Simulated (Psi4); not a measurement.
# Interaction calculation, with input and output: CH6ClNSi

The run: interaction calculation of CH6ClNSi. Method and program: FNO-CCSD(T)/STO-3G, RHF (Psi4 1.11).

The geometry comes from this level: GFN2-xTB.

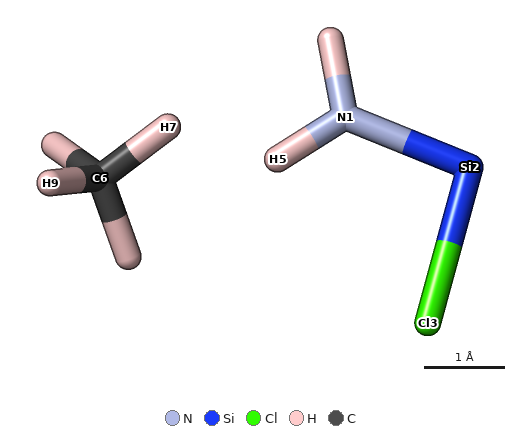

The structure (stick view, seen at a tilt; atoms are numbered from 1 in the order of the input). Bond lengths as drawn: Cl–Si 2.09 Å, C–H 1.08 Å, H–N 1.01 Å and N–Si 1.71 Å.

## The input (ch6clnsi.in)
```
memory 1600 MB

molecule dimer {
  0 1
  N     -1.194050    -0.180090     1.268140
  Si    -0.753530    -1.006440     2.693510
  Cl    -0.413800    -2.888390     1.855820
  H     -1.453720     0.791590     1.249890
  H     -1.226150    -0.605140     0.351380
  --
  0 1
  C      1.573120     1.214180    -2.315830
  H      1.276980     1.573690    -1.338800
  H      1.978800     2.033860    -2.894600
  H      0.714580     0.802660    -2.831090
  H      2.326840     0.446220    -2.201690
  units angstrom
  symmetry c1
  no_reorient
  no_com
}

set globals {
  freeze_core true
  cc_type     df
  scf_type    df
}

e_tot = energy('fno-ccsd(t)/STO-3G', bsse_type=['cp', 'nocp'])
```

Machine: 1 thread of AMD EPYC (Zen 5), 24 GiB of memory available, shared host.

Command:
```bash
psi4 -i ch6clnsi.in -o ch6clnsi.out -n 1
```

## What the program printed
```
Psi4 1.11 release

  //>>>>>>>>>>>>>>>>>>>>>>>>>>>>>>>>>>>//
  //   ManyBody Setup: N-Body Levels 2 //
  //<<<<<<<<<<<<<<<<<<<<<<<<<<<<<<<<<<<//

    Model chemistry "(auto)" (§A):          5
        Number of 1-body computations:      4 (nocp: 2, cp: 2, vmfc_compute: 0)
        Number of 2-body computations:      1 (nocp: 1, cp: 1, vmfc_compute: 0)
```

## Outcome

```csv
quantity,value
outcome,refused by the program
```

## Diagnosis

The program refused the input: “Fatal Error: ndocc must be less than nvirt”

Time and hardware: the Psi4 run behind this (10 atoms in its input) lasted 2.5 s of wall time on one thread of AMD EPYC 9B45 (Zen 5). The machine was shared with other jobs, which can slow a run.
